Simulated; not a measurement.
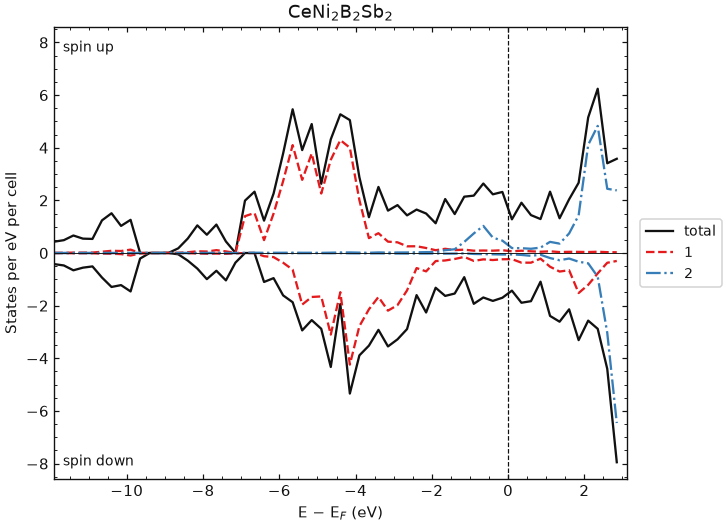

Density of states. Energies are counted from the Fermi level. The partial curves are projected on Löwdin-orthogonalised atomic shells. Spin-down states are drawn negative.

Structure: CeNi$_{2}$B$_{2}$Sb$_{2}$ (interface cell), 7 atoms in the cell.

Level of theory: DFT with r2SCAN, PAW plane waves, Ueff = 2.21 eV on Ce f; Ueff = 4.35 eV on Ni d, spin-polarised, 5×4×3 k mesh, 500 eV cutoff, Fermi-Dirac smearing of 0.1 eV.

> The numbered curves are projections. Which is which? The candidates: Ce 4f, Ni 3d.

1 is Ni 3d; 2 is Ce 4f.

> What is the density of states at the Fermi level?

It is a metal. The density of states at the Fermi level is about 3.4 per eV and cell (mean within 0.25 eV), or 0.48 per atom.

The run may have settled in a state above the lowest, so this need not be the ground state.

The run behind this (7 atoms in its input) took 3.5 min of wall time on one thread (processor not recorded). The program was a development build.
